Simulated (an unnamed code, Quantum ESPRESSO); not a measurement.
**ZnCd (Pm-3m): faulty phonon inputs**

What do faulty inputs do to a phonon run on ZnCd (Pm-3m)?

Calculated with Quantum ESPRESSO 7.5; DFT PBE, scalar-relativistic, plane waves, JTH PAW pseudopotentials.

The structure was built from a prototype and need not be the compound's stable phase.

### Step 1. Starting point

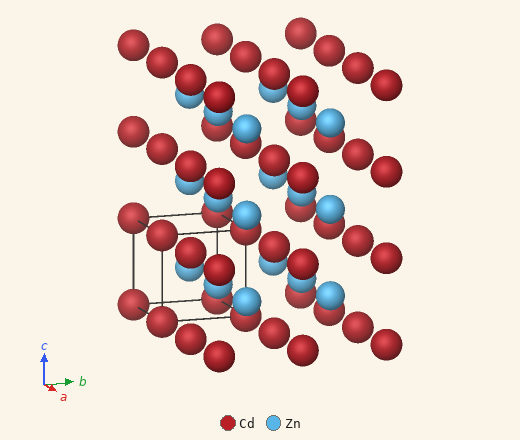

The cell as given, slightly off an axis (cadmium red, zinc blue). 3×2×3 cells are drawn. Some periodic images of atoms are drawn too.

### Step 2. Ground state

Perturbation theory inherits every error of the wavefunctions, so the threshold is set near the limit of the arithmetic. Occupations are smeared.

The input, scf.in:

```
&CONTROL
  calculation = 'scf'
  prefix      = 'x'
  outdir      = './tmp'
  pseudo_dir  = './pseudo'
  tprnfor     = .true.
  tstress     = .true.
/
&SYSTEM
  ibrav       = 1
  celldm(1)   = 6.40589987
  nat         = 2
  ntyp        = 2
  ecutwfc     = 50.0
  ecutrho     = 250.0
  occupations = 'smearing'
  smearing    = 'mv'
  degauss     = 0.02
/
&ELECTRONS
  conv_thr         = 1.0d-12
  mixing_beta      = 0.7
  electron_maxstep = 100
/
ATOMIC_SPECIES
 Cd    112.4140  Cd.upf
 Zn     65.3800  Zn.upf
ATOMIC_POSITIONS crystal
 Cd     0.000000000   0.000000000   0.000000000
 Zn     0.500000000   0.500000000   0.500000000
K_POINTS automatic
 12 12 12 0 0 0
```

The run is started by

```bash
OMP_NUM_THREADS=1 mpirun -n 4 pw.x -nk 4 -in scf.in > scf.out
```

The log of the run:

```text
[banners, grids, parts of the stress and lines that vanish by symmetry left out]
Program PWSCF v.7.5
     file Cd.upf: wavefunction(s)  0S 5P 0P 4D 0D renormalized
     file Zn.upf: wavefunction(s)  0S 0P 0P 3D 0D renormalized
[...]
kinetic-energy cutoff     =      50.0000  Ry
     charge density cutoff     =     250.0000  Ry
     scf convergence threshold =      1.0E-12
[...]
Exchange-correlation= SLA PW PBX PBC
                           (   1   4   3   4   0   0   0)
[...]
48 Sym. Ops., with inversion, found
[...]
number of k points=    84  Marzari-Vanderbilt smearing, width (Ry)=  0.0200
[...]
c_bands:  1 eigenvalues not converged
     c_bands:  1 eigenvalues not converged
[...]
c_bands:  1 eigenvalues not converged
     c_bands:  2 eigenvalues not converged
     c_bands:  1 eigenvalues not converged
[...]
End of self-consistent calculation
[...]
the Fermi energy is    11.6377 ev
!    total energy              =    -625.70009744 Ry
[...]
convergence has been achieved in  16 iterations
[...]
atom    1 type  1   force =     0.00000000    0.00000000    0.00000000
     atom    2 type  2   force =     0.00000000    0.00000000    0.00000000
     Total force =     0.000000     Total SCF correction =     0.000000
[...]
total   stress  (Ry/bohr**3)                   (kbar)     P=        0.15
[...]
XML data file, charge density, pseudopotentials, collected wavefunctions

   JOB DONE.
```

Run time: 21 s. Hardware: 4 MPI ranks of Arm Neoverse V1, shared host.

This step gave:

```
volume per atom   : 19.48 Å³
pressure          : 0.015 GPa
gap on the k-mesh : 0 eV
```

The cell stands at 0.015 GPa, close enough for phonons.

### Step 3. Zone-centre response

At q = 0 one unit cell holds all displacements; symmetry groups them into irreducible representations that are solved one by one. With smeared occupations no response to a homogeneous field can be asked.

The input, ph.in:

```
phonons
&INPUTPH
  prefix       = 'x'
  outdir       = './tmp'
  fildyn       = 'g.dyn'
  tr2_ph       = 1.0d-18
  alpha_mix(1) = 0.4
  nmix_ph      = 8
/
0.000000000000 0.000000000000 0.000000000000
```

The run is started by

```bash
OMP_NUM_THREADS=1 mpirun -n 4 ph.x -nk 4 -in ph.in > ph.out
```

The log of the run:

```text
[banners, grids, parts of the stress and lines that vanish by symmetry left out]
[banner, memory and clock lines left out]
Program PHONON v.7.5

     ./tmp/x.save/

     file Cd.upf: wavefunction(s)  0S 5P 0P 4D 0D renormalized
     file Zn.upf: wavefunction(s)  0S 0P 0P 3D 0D renormalized

     IMPORTANT: XC functional enforced from input :
     Exchange-correlation= PBE
                           (   1   4   3   4   0   0   0)
     Any further DFT definition will be discarded
     Please, verify this is what you really want

     G-vector sticks info

     Reading collected, re-writing distributed wavefunctions in ./tmp/

     Number and degeneracy of irreps per q-point
       N         xq(1)         xq(2)         xq(3)   N irreps
       1   0.000000000   0.000000000   0.000000000       2
        3   3

     Calculation of q =    0.0000000   0.0000000   0.0000000

     phonons

     bravais-lattice index     =            1
     lattice parameter (alat)  =       6.4059  a.u.
     unit-cell volume          =     262.8696 (a.u.)^3
     number of atoms/cell      =            2
     number of atomic types    =            2
     kinetic-energy cut-off    =      50.0000  Ry
     charge density cut-off    =     250.0000  Ry
     convergence threshold     =      1.0E-18
     beta                      =       0.4000
     number of iterations used =            8
     Exchange-correlation= PBE
                           (   1   4   3   4   0   0   0)

     celldm(1)=    6.40590  celldm(2)=    0.00000  celldm(3)=    0.00000
     celldm(4)=    0.00000  celldm(5)=    0.00000  celldm(6)=    0.00000

     crystal axes: (cart. coord. in units of alat)
               a(1) = (  1.0000  0.0000  0.0000 )
               a(2) = (  0.0000  1.0000  0.0000 )
               a(3) = (  0.0000  0.0000  1.0000 )

     reciprocal axes: (cart. coord. in units 2 pi/alat)
               b(1) = (  1.0000  0.0000  0.0000 )
               b(2) = (  0.0000  1.0000  0.0000 )
               b(3) = (  0.0000  0.0000  1.0000 )

     Atoms inside the unit cell:

     Cartesian axes

     site n.  atom      mass           positions (alat units)
        1  Cd    112.4140   tau(    1) = (    0.00000    0.00000    0.00000  )
        2  Zn     65.3800   tau(    2) = (    0.50000    0.50000    0.50000  )

     Computing dynamical matrix for
                    q = (   0.0000000   0.0000000   0.0000000 )

     49 Sym.Ops. (with q -> -q+G )

     G cutoff =  259.8607  (  17461 G-vectors)     FFT grid: ( 36, 36, 36)
     G cutoff =  207.8885  (  12533 G-vectors)  smooth grid: ( 30, 30, 30)

     number of k points=    84  Marzari-Vanderbilt smearing, width (Ry)=  0.0200
                       cart. coord. in units 2pi/alat
        k(    1) = (   0.0000000   0.0000000   0.0000000), wk =   0.0011574
        k(    2) = (   0.0000000   0.0000000   0.0833333), wk =   0.0069444
        k(    3) = (   0.0000000   0.0000000   0.1666667), wk =   0.0069444
        [... further k-points left out ...]

     PseudoPot. # 1 for Cd read from file:
     ./pseudo/Cd.upf
     Pseudo is Projector augmented-wave + core cor, Zval = 12.0
     Shape of augmentation charge: BESSEL
     Using radial grid of 1087 points,  6 beta functions with:
                l(1) =   0
                l(2) =   0
                l(3) =   1
                l(4) =   1
                l(5) =   2
                l(6) =   2
     Q(r) pseudized with 0 coefficients

     PseudoPot. # 2 for Zn read from file:
     ./pseudo/Zn.upf
     Pseudo is Projector augmented-wave + core cor, Zval = 12.0
     Shape of augmentation charge: SINC**2
     Using radial grid of 1049 points,  6 beta functions with:
                l(1) =   0
                l(2) =   0
                l(3) =   1
                l(4) =   1
                l(5) =   2
                l(6) =   2
     Q(r) pseudized with 0 coefficients

     Mode symmetry, O_h (m-3m)  point group:

     Atomic displacements:
     There are    2 irreducible representations

     Representation     1      3 modes -  To be done

     Representation     2      3 modes -  To be done

     Alpha used in Ewald sum =   2.4000

     Representation #   1 modes #   1   2   3

     Self-consistent Calculation
      iter #   1   av.it.:   8.1
      thresh= 1.000E-02 alpha_mix =  0.400 |ddv_scf|^2 =  3.630E-06
      iter #   2   av.it.:  14.0
      thresh= 1.905E-04 alpha_mix =  0.400 |ddv_scf|^2 =  3.509E-07
      iter #   3   av.it.:  15.4
      thresh= 5.924E-05 alpha_mix =  0.400 |ddv_scf|^2 =  1.486E-08
      iter #   4   av.it.:  16.2
      thresh= 1.219E-05 alpha_mix =  0.400 |ddv_scf|^2 =  5.745E-10
      iter #   5   av.it.:  16.2
      thresh= 2.397E-06 alpha_mix =  0.400 |ddv_scf|^2 =  4.501E-12
      iter #   6   av.it.:  15.7
      thresh= 2.122E-07 alpha_mix =  0.400 |ddv_scf|^2 =  1.031E-12
      iter #   7   av.it.:  16.3
      thresh= 1.015E-07 alpha_mix =  0.400 |ddv_scf|^2 =  3.368E-15
      iter #   8   av.it.:  16.4
      thresh= 5.803E-09 alpha_mix =  0.400 |ddv_scf|^2 =  1.244E-16
      iter #   9   av.it.:  16.3
      thresh= 1.115E-09 alpha_mix =  0.400 |ddv_scf|^2 =  1.009E-18
      iter #  10   av.it.:  17.1
      thresh= 1.004E-10 alpha_mix =  0.400 |ddv_scf|^2 =  3.677E-21

     End of self-consistent calculation

     Convergence has been achieved

     Representation #   2 modes #   4   5   6

     Self-consistent Calculation
      iter #   1   av.it.:   7.9
      thresh= 1.000E-02 alpha_mix =  0.400 |ddv_scf|^2 =  2.393E-06
      iter #   2   av.it.:  14.3
      thresh= 1.547E-04 alpha_mix =  0.400 |ddv_scf|^2 =  1.661E-07
      iter #   3   av.it.:  15.4
      thresh= 4.075E-05 alpha_mix =  0.400 |ddv_scf|^2 =  3.990E-09
      iter #   4   av.it.:  16.3
      thresh= 6.317E-06 alpha_mix =  0.400 |ddv_scf|^2 =  1.390E-10
      iter #   5   av.it.:  16.1
      thresh= 1.179E-06 alpha_mix =  0.400 |ddv_scf|^2 =  3.631E-12
      iter #   6   av.it.:  15.9
      thresh= 1.906E-07 alpha_mix =  0.400 |ddv_scf|^2 =  2.742E-13
      iter #   7   av.it.:  16.9
      thresh= 5.237E-08 alpha_mix =  0.400 |ddv_scf|^2 =  1.129E-15
      iter #   8   av.it.:  15.9
      thresh= 3.360E-09 alpha_mix =  0.400 |ddv_scf|^2 =  1.894E-16
      iter #   9   av.it.:  16.5
      thresh= 1.376E-09 alpha_mix =  0.400 |ddv_scf|^2 =  2.253E-19

     End of self-consistent calculation

     Convergence has been achieved

     Number of q in the star =    1
     List of q in the star:
          1   0.000000000   0.000000000   0.000000000

     Diagonalizing the dynamical matrix

     q = (    0.000000000   0.000000000   0.000000000 )

 **************************************************************************
     freq (    1) =      -0.576018 [THz] =     -19.213883 [cm-1]
     freq (    2) =      -0.576018 [THz] =     -19.213883 [cm-1]
     freq (    3) =      -0.576018 [THz] =     -19.213883 [cm-1]
     freq (    4) =       3.046739 [THz] =     101.628281 [cm-1]
     freq (    5) =       3.046739 [THz] =     101.628281 [cm-1]
     freq (    6) =       3.046739 [THz] =     101.628281 [cm-1]
 **************************************************************************

     Mode symmetry, O_h (m-3m)  point group:

     freq (   1-   3) =        -19.2  [cm-1]   --> T_1u G_15  G_4- I
     freq (   4-   6) =        101.6  [cm-1]   --> T_1u G_15  G_4- I
```

Wall time 3.3 min (4 MPI ranks); 13 min of CPU time.

Read from the output:

```yaml
largest_acoustic_frequency_at_the_zone_centre_before_the_sum_rule: -19.21 cm⁻¹
highest_optical_zone_centre_mode_no_lo_to_term: 101.6 cm⁻¹
lowest_optical_zone_centre_mode: 101.6 cm⁻¹
```

The acoustic modes at Γ come out as far as 19.2 cm⁻¹ from zero, where they should vanish, a sizeable error of basis and grid.

### Step 4. Zone-centre response: a prefix that no ground state has

A fault is put into the input on purpose.

It starts from a fresh copy of the ground state of step 2.

The input, ph.in:

```
phonons
&INPUTPH
  prefix       = 'y'
  outdir       = './tmp'
  fildyn       = 'b.dyn'
  tr2_ph       = 1.0d-18
  alpha_mix(1) = 0.4
  nmix_ph      = 8
/
0.000000000000 0.000000000000 0.000000000000
```

The log of the run:

```text
[banner, memory and clock lines left out]
Program PHONON v.7.5

     ./tmp/y.save/
     Message from routine qexsd_readschema :
     xml data file ./tmp/y.save/data-file-schema.xml not found

 %%%%%%%%%%%%%%%%%%%%%%%%%%%%%%%%%%%%%%%%%%%%%%%%%%%%%%%%%%%%%%%%%%%%%%%%%%%%%%
     Error in routine read_xml_file (1):
     fatal error reading xml file
 %%%%%%%%%%%%%%%%%%%%%%%%%%%%%%%%%%%%%%%%%%%%%%%%%%%%%%%%%%%%%%%%%%%%%%%%%%%%%%

     stopping ...
```

Wall time 0.48 s (4 MPI ranks).

The program refused the input: “Error in routine read_xml_file (1): fatal error reading xml file”.

The fault: a prefix that no ground state has.

prefix and outdir have to be those of the pw.x run.

### Step 5. Linear response at Γ: no slash after the namelist

It starts from a fresh copy of the ground state of step 2.

The input, ph.in:

```
phonons
&INPUTPH
  prefix       = 'x'
  outdir       = './tmp'
  fildyn       = 'b.dyn'
  tr2_ph       = 1.0d-18
  alpha_mix(1) = 0.4
  nmix_ph      = 8

0.000000000000 0.000000000000 0.000000000000
```

The log of the run:

```text
[banner, memory and clock lines left out]
Program PHONON v.7.5

 %%%%%%%%%%%%%%%%%%%%%%%%%%%%%%%%%%%%%%%%%%%%%%%%%%%%%%%%%%%%%%%%%%%%%%%%%%%%%%
     Error in routine  read_namelists (1):
      bad line in namelist &inputph: "0.000000000000 0.000000000000 0.000000000000" (error could be in the previous line)
 %%%%%%%%%%%%%%%%%%%%%%%%%%%%%%%%%%%%%%%%%%%%%%%%%%%%%%%%%%%%%%%%%%%%%%%%%%%%%%

     stopping ...
```

Run time: 0.73 s. Hardware: 4 MPI ranks.

The program refused the input: “Error in routine read_namelists (1): bad line in namelist &inputph: "0.000000000000 0.000000000000 0.000000000000" (error could be in the previous line)”.

The fault: no slash after the namelist.

A Fortran namelist ends with a slash.

### Step 6. Results

```yaml
a_prefix_that_no_ground_state_has_ph_x: refused: Error in routine read_xml_file (1): fatal error reading xml file
no_slash_after_the_namelist_ph_x: refused: Error in routine read_namelists (1): bad line in namelist &inputph: "0.000000000000 0.000000000000 0.000000000000" (error could be in the previous line)
```

An error message ends the chain for a prefix that no ground state has and no slash after the namelist.

[Host names and launcher messages were left out of these logs when they were recorded.]

[Logs are printed without paths, hosts, clocks, repeated set-up lines and the standing remarks that a program may print on its own settings, such as how far it seeks lower states.]

[Hosts, paths, dates, database ids (printed as entryN), source tags and the programs' standing remarks are cut or masked in the printed files.]
